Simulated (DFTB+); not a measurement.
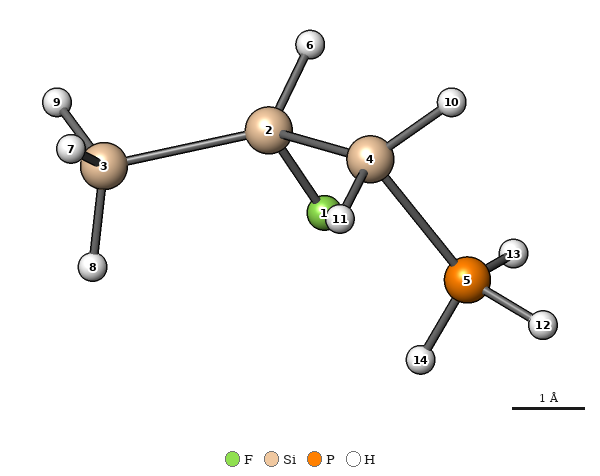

Figure 1. The input geometry (ball-and-stick view, seen at a tilt; atoms are numbered from 1 in the order of the input). Bond lengths as drawn: F–Si 1.65 Å, H–P 1.37 to 1.38 Å, H–Si 1.46 to 1.47 Å, P–Si 2.38 Å and Si–Si 2.35 to 2.39 Å.

Si3PH9F (charge +1): energy and gradient calculation

Si3PH9F, charge +1, computed with GFN2-xTB, R-SCC, dispersion built in (DFTB+ 25.1).

The geometry comes from this level: GFN2-xTB.

## Input file (dftb_in.hsd)
```
# GFN2-XTB energy and gradient
Geometry = xyzFormat {
  <<< "geo.xyz"
}

Hamiltonian = xTB {
  Method = "GFN2-xTB"
  Charge = 1
  MaxSCCIterations = 100
  Mixer = Simple {
    MixingParameter = 0.2
  }
}

Analysis {
  PrintForces = Yes
}

Options {
  WriteResultsTag = Yes
}

ParserOptions {
  ParserVersion = 14
}
```

## File geo.xyz
```
14

F     -1.307830    -0.541310    -0.548400
Si    -0.772000    -0.184970     0.970410
Si    -0.090590    -2.189860     1.997230
Si     0.773320     1.432570     0.120410
P      0.219030     1.199970    -2.180590
H     -1.904710     0.623890     1.429520
H      1.152530    -1.871940     2.703330
H      0.147750    -3.179500     0.946720
H     -1.144040    -2.609310     2.916190
H      0.674310     2.899740     0.122710
H      2.200900     1.131440    -0.061080
H      0.798610     1.927780    -3.201680
H     -1.101570     1.418840    -2.493830
H      0.354290    -0.057330    -2.720940
```

Hardware: 1 thread of Intel Xeon (Emerald Rapids), 144 GiB of memory available, shared host.

Run as:
```bash
dftb+ > run.log
```

## Output
```
|  DFTB+ development version (commit: a23bfb2)

Reading input file 'dftb_in.hsd'
Parser version: 14

--------------------------------------------------------------------------------

Processed input in HSD format written to 'dftb_pin.hsd'

Starting initialization...
--------------------------------------------------------------------------------
WARNING!
-> Dipole printed for a charged system : origin dependent quantity
OpenMP threads:              1
Chosen random seed:          1987764009
Current stacksize:           unlimited
Mode:                        Static calculation
Self consistent charges:     Yes
SCC-tolerance:                 0.100000E-04
Max. scc iterations:                    100
Shell resolved Hubbard:      Yes
Spin polarisation:           No
Nr. of up electrons:            16.000000
Nr. of down electrons:          16.000000
Periodic boundaries:         No
Electronic solver:           Relatively robust
Mixer:                       Simple mixer
Mixing parameter:                  0.200000
Max. SCC-cycles:                        100
tblite library version:      0.3.0
-> parametrization:          GFN2-xTB
-> repulsion:                Yes
-> dispersion:               Yes
-> halogen bonding:          No
-> electrostatics:           Yes
   -> isotropic:             Yes
   -> anisotropic:           Yes
   -> third-order:           Yes
Electronic temperature:              0.950045E-03 H      0.258520E-01 eV
Initial charges:             Set automatically (system chrg:   0.100E+01)
Included shells:             F:  s, p
                            Si:  s, p, d
                             P:  s, p, d
                             H:  s
Extra options:
                             Mulliken analysis
                             Force calculation
Force type                   original

--------------------------------------------------------------------------------

***  Geometry step: 0

 iSCC Total electronic   Diff electronic      SCC error
    1   -0.16622594E+02    0.00000000E+00    0.15514340E+01
    2   -0.16701958E+02   -0.16622594E+02    0.97075815E+00
    3   -0.16730805E+02   -0.79363505E-01    0.69158546E+00
    4   -0.16741995E+02   -0.28847633E-01    0.57482166E+00
    5   -0.16746637E+02   -0.11189905E-01    0.49686989E+00
    6   -0.16748694E+02   -0.46414640E-02    0.43907906E+00
    7   -0.16749665E+02   -0.20576130E-02    0.39226383E+00
    8   -0.16750154E+02   -0.97096995E-03    0.35200444E+00
    9   -0.16750423E+02   -0.48894574E-03    0.31619112E+00
   10   -0.16750590E+02   -0.26848628E-03    0.28380969E+00
   11   -0.16750712E+02   -0.16729485E-03    0.25435214E+00
   12   -0.16750814E+02   -0.12185786E-03    0.22753458E+00
   13   -0.16750908E+02   -0.10227246E-03    0.20316516E+00
   14   -0.16750999E+02   -0.94079455E-04    0.18108493E+00
   15   -0.16751086E+02   -0.90298691E-04    0.16114336E+00
   16   -0.16751171E+02   -0.87677263E-04    0.14319027E+00
   17   -0.16751252E+02   -0.84831123E-04    0.12707468E+00
   18   -0.16751329E+02   -0.81297046E-04    0.11264658E+00
   19   -0.16751402E+02   -0.77043379E-04    0.99759270E-01
   20   -0.16751469E+02   -0.72218861E-04    0.88271546E-01
   21   -0.16751530E+02   -0.67026868E-04    0.78049450E-01
   22   -0.16751587E+02   -0.61665871E-04    0.68967406E-01
   23   -0.16751638E+02   -0.56304506E-04    0.60908880E-01
   24   -0.16751684E+02   -0.51074225E-04    0.53766636E-01
   25   -0.16751725E+02   -0.46070393E-04    0.47442680E-01
   26   -0.16751762E+02   -0.41356995E-04    0.41847979E-01
   27   -0.16751795E+02   -0.36972436E-04    0.36902032E-01
   28   -0.16751824E+02   -0.32935213E-04    0.32532348E-01
   29   -0.16751850E+02   -0.29248949E-04    0.28673866E-01
   30   -0.16751873E+02   -0.25906568E-04    0.25268365E-01
   31   -0.16751893E+02   -0.22893665E-04    0.22263868E-01
   32   -0.16751911E+02   -0.20191111E-04    0.19614067E-01
   33   -0.16751927E+02   -0.17777040E-04    0.17277780E-01
   34   -0.16751940E+02   -0.15628311E-04    0.15218435E-01
   35   -0.16751952E+02   -0.13721563E-04    0.13403595E-01
   36   -0.16751963E+02   -0.12033952E-04    0.11804525E-01
   37   -0.16751972E+02   -0.10543640E-04    0.10395792E-01
   38   -0.16751980E+02   -0.92301063E-05    0.91549029E-02
   39   -0.16751987E+02   -0.80743142E-05    0.80619796E-02
   40   -0.16751994E+02   -0.70587906E-05    0.70994654E-02
   41   -0.16751999E+02   -0.61676284E-05    0.62518617E-02
   42   -0.16752004E+02   -0.53864455E-05    0.55054933E-02
   43   -0.16752008E+02   -0.47023116E-05    0.48482984E-02
   44   -0.16752011E+02   -0.41036563E-05    0.42696418E-02
   45   -0.16752014E+02   -0.35801670E-05    0.37601491E-02
   46   -0.16752017E+02   -0.31226829E-05    0.33115591E-02
   47   -0.16752020E+02   -0.27230898E-05    0.29165932E-02
   48   -0.16752022E+02   -0.23742180E-05    0.25688400E-02
   49   -0.16752023E+02   -0.20697456E-05    0.22626525E-02
   50   -0.16752025E+02   -0.18041084E-05    0.19930579E-02
   51   -0.16752026E+02   -0.15724166E-05    0.17556774E-02
   52   -0.16752028E+02   -0.13703790E-05    0.15466558E-02
   53   -0.16752029E+02   -0.11942340E-05    0.13625991E-02
   54   -0.16752029E+02   -0.10406875E-05    0.12005195E-02
   55   -0.16752030E+02   -0.90685741E-06    0.10577869E-02
   56   -0.16752031E+02   -0.79022390E-06    0.93208620E-03
   57   -0.16752032E+02   -0.68858535E-06    0.82137958E-03
   58   -0.16752032E+02   -0.60001928E-06    0.72387343E-03
   59   -0.16752033E+02   -0.52284759E-06    0.63798901E-03
   60   -0.16752033E+02   -0.45560623E-06    0.56233675E-03
   61   -0.16752033E+02   -0.39701827E-06    0.49569356E-03
   62   -0.16752034E+02   -0.34597035E-06    0.43698288E-03
   63   -0.16752034E+02   -0.30149186E-06    0.38525714E-03
   64   -0.16752034E+02   -0.26273692E-06    0.33968222E-03
   65   -0.16752034E+02   -0.22896841E-06    0.29952393E-03
   66   -0.16752034E+02   -0.19954406E-06    0.26413594E-03
   67   -0.16752035E+02   -0.17390433E-06    0.23294930E-03
   68   -0.16752035E+02   -0.15156177E-06    0.20546315E-03
   69   -0.16752035E+02   -0.13209178E-06    0.18123652E-03
   70   -0.16752035E+02   -0.11512445E-06    0.15988118E-03
   71   -0.16752035E+02   -0.10033764E-06    0.14105531E-03
   72   -0.16752035E+02   -0.87450680E-07    0.12445795E-03
   73   -0.16752035E+02   -0.76219127E-07    0.10982405E-03
   74   -0.16752035E+02   -0.66430029E-07    0.96920249E-04
   75   -0.16752035E+02   -0.57897910E-07    0.85541010E-04
   76   -0.16752035E+02   -0.50461150E-07    0.75505322E-04
   77   -0.16752035E+02   -0.43979007E-07    0.66653757E-04
   78   -0.16752035E+02   -0.38328789E-07    0.58845889E-04
   79   -0.16752035E+02   -0.33403683E-07    0.51958016E-04
   80   -0.16752035E+02   -0.29110545E-07    0.45881167E-04
   81   -0.16752035E+02   -0.25368283E-07    0.40519336E-04
   82   -0.16752036E+02   -0.22106182E-07    0.35787936E-04
   83   -0.16752036E+02   -0.19262625E-07    0.31612435E-04
   84   -0.16752036E+02   -0.16783940E-07    0.27927155E-04
   85   -0.16752036E+02   -0.14623328E-07    0.24674217E-04
   86   -0.16752036E+02   -0.12739985E-07    0.21802608E-04
   87   -0.16752036E+02   -0.11098379E-07    0.19267368E-04
   88   -0.16752036E+02   -0.96675272E-08    0.17028862E-04
   89   -0.16752036E+02   -0.84203720E-08    0.15052154E-04
   90   -0.16752036E+02   -0.73334263E-08    0.13306440E-04
   91   -0.16752036E+02   -0.63861094E-08    0.11764561E-04
   92   -0.16752036E+02   -0.55605582E-08    0.10402570E-04
   93   -0.16752036E+02   -0.48411195E-08    0.91993478E-05

Total Energy:                      -16.6554512095 H         -453.2179 eV
Extrapolated to 0K:                -16.6554512095 H         -453.2179 eV
Total Mermin free energy:          -16.6554512095 H         -453.2179 eV
Force related energy:              -16.6554512095 H         -453.2179 eV

--------------------------------------------------------------------------------
--------------------------------------------------------------------------------
SCC                                    +       0.08 ( 93.9%)       0.08 ( 94.0%)
--------------------------------------------------------------------------------
Missing                                +       0.00 (  6.1%)       0.00 (  6.0%)
Total                                  =       0.08 (100.0%)       0.08 (100.0%)
--------------------------------------------------------------------------------
```

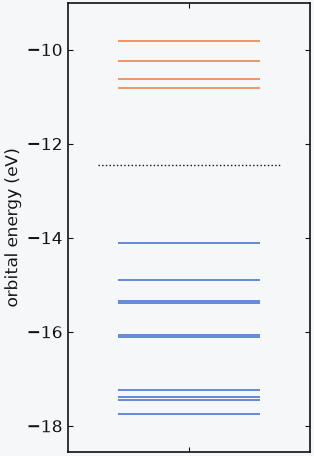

Figure 2. Orbital energies near the frontier; the dotted line parts filled from empty levels, and levels within 0.02 eV of each other stand side by side. Highest filled −14.10 eV, lowest empty −10.81 eV, 3.29 eV apart.

## Key numbers

| quantity | value |
| --- | --- |
| outcome | converged |
| total energy | −16.655451 hartree |
| basis functions | 49 |
| largest force | 0.008 eV/Å |
| HOMO | −14.10 eV |
| LUMO | −10.81 eV |
| peak memory | 0.071 GiB |

Settings chosen away from the usual ones: mixer_damping.

Time and hardware: the DFTB+ run behind this (14 atoms in its input) took 0.12 s on one thread of Intel Xeon Platinum 8559C (Emerald Rapids). The machine was shared, so the time is rough.
